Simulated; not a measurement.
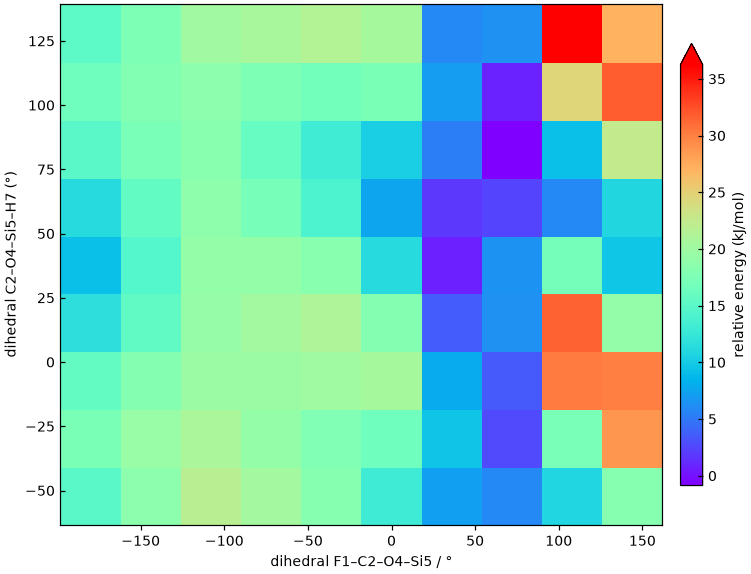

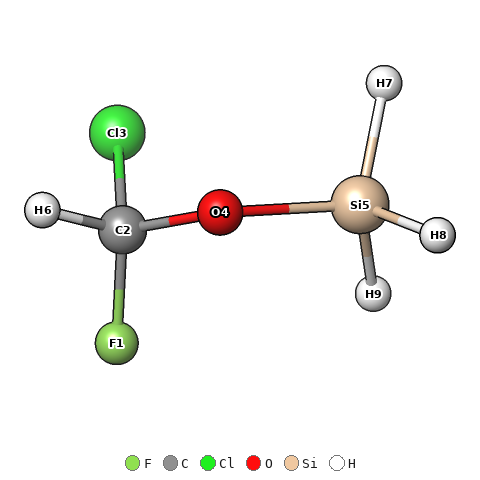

Energy landscape of CH4ClFOSi, SMILES FC(Cl)O[SiH3]. First axis: dihedral F1–C2–O4–Si5. Second axis: dihedral C2–O4–Si5–H7. Nothing is relaxed (all other coordinates rigid). The grid has 10 × 9 points. Energies are in kJ/mol, from the relaxed molecule at the same level. Energies and slopes of some neighbouring points disagree (a jump in structure or state, or too coarse a mesh). All numbers below come from RKS PBE-D4/def2-SVP.

In the figure: one coloured cell a grid point, one colour for all values above the top of the scale. The second picture is the structure at the lowest point.

Question: Summarise what can be read from the map.

Answer: The lowest grid point is at dihedral F1–C2–O4–Si5 = 72°, dihedral C2–O4–Si5–H7 = 83.0°, −0.9 kJ/mol from the relaxed molecule at the same level. Some other grid points that lie below all their computed neighbours, which need not make them true minima: dihedral F1–C2–O4–Si5 = 36°, dihedral C2–O4–Si5–H7 = 38.0° (1.5 kJ/mol higher); dihedral F1–C2–O4–Si5 = 72°, dihedral C2–O4–Si5–H7 = −29.5° (3.5 kJ/mol higher); dihedral F1–C2–O4–Si5 = −180°, dihedral C2–O4–Si5–H7 = 38.0° (10.1 kJ/mol higher). The highest grid point, dihedral F1–C2–O4–Si5 = 108°, dihedral C2–O4–Si5–H7 = 128.0°, lies 37.1 kJ/mol above the lowest.

The values on the grid:

```
dihedral C2–O4–Si5–H7 ↓, dihedral F1–C2–O4–Si5 →  −180  −144  −108   −72   −36     0   36    72   108   144
                                           128.0  15.2  17.4  20.1  20.7  21.4  20.6  6.0   6.3  36.3  27.0
                                           105.5  16.5  17.9  18.6  17.6  16.8  17.4  7.1   0.8  24.7  31.8
                                            83.0  15.0  17.2  18.4  15.9  13.1  10.4  5.3  −0.9   9.2  22.6
                                            60.5  11.2  15.6  18.8  17.1  14.0   7.4  1.8   2.4   5.9  10.9
                                            38.0   9.2  14.5  19.3  19.2  18.4  11.2  0.6   6.5  17.0   9.6
                                            15.5  11.7  15.4  19.4  20.2  21.1  18.1  3.6   6.3  31.5  19.1
                                            −7.0  15.8  18.0  19.7  19.7  19.9  20.5  8.0   3.5  30.3  30.1
                                           −29.5  17.4  19.5  20.8  19.2  17.7  16.5  9.6   2.6  17.1  28.8
                                           −52.0  15.1  18.7  21.8  20.3  18.3  13.0  7.2   5.9  10.9  18.3
```

The input of one point:

```yaml
crystal:
  periodic: [false, false, false]
  atoms:
    - { symbol: F, position_ang: [1.597038, 0.969539, 0.015235] }
    - { symbol: C, position_ang: [1.159259, -0.133351, 0.702724] }
    - { symbol: Cl, position_ang: [1.807936, -1.607302, -0.175533] }
    - { symbol: O, position_ang: [-0.185976, -0.149263, 0.794916] }
    - { symbol: Si, position_ang: [-1.239814, -0.478229, -0.525655] }
    - { symbol: H, position_ang: [1.62309, -0.146082, 1.709947] }
    - { symbol: H, position_ang: [-1.384655, -1.957053, -0.717548] }
    - { symbol: H, position_ang: [-2.531676, 0.156162, -0.120769] }
    - { symbol: H, position_ang: [-0.706196, 0.169532, -1.767992] }
basis:
  gaussian: { orbitals: def2-SVP }
hamiltonian:
  xc: pbe
  dispersion: d4
output:
  forces: true
```

Time for the 90 points that were run: 9.6 min on 1 thread of Arm Neoverse V2 (shared host).
